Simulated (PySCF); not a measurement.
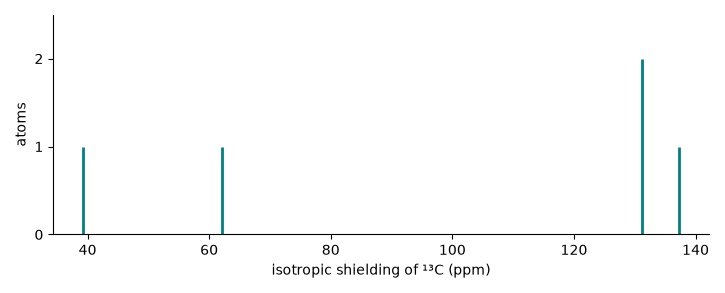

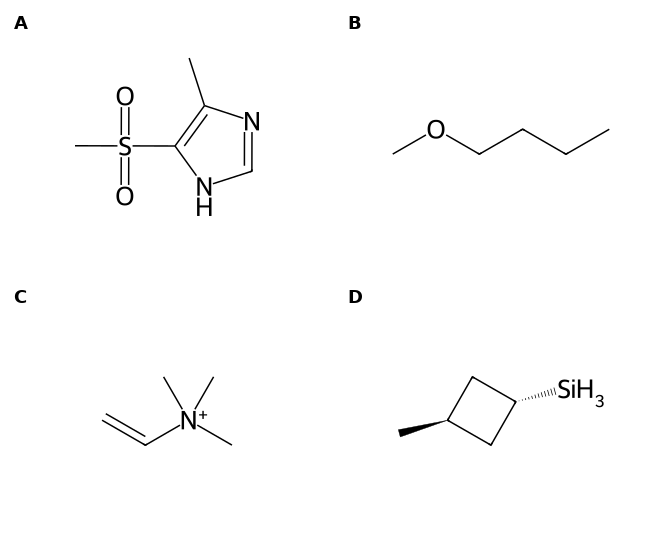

The sticks are computed shieldings of one of the molecules, for one fixed geometry (GFN2-xTB) with near-equal lines merged to their mean. Low shielding means a high chemical shift. Method: GIAO PBE0/pcSseg-1 NMR shielding, non-relativistic, gas phase (PySCF 2.14.0).

### Which molecule gives this pattern?

C, `C=C[N+](C)(C)C`. Its 5 C atoms give lines at 39.2, 62.1, 131.2 (2 atoms), 137.2 ppm.

The geometry is semi-empirical. Around Si such bond lengths and angles can be off by a tenth of an ångström or more and by several degrees, and values that hang on the shape move with them.

Time and hardware: 4 timed runs behind this (PBE0/pcSseg-1 NMR shielding; inputs of 18 atoms) took 18 to 41 s of wall time each, on one thread (processor not recorded).
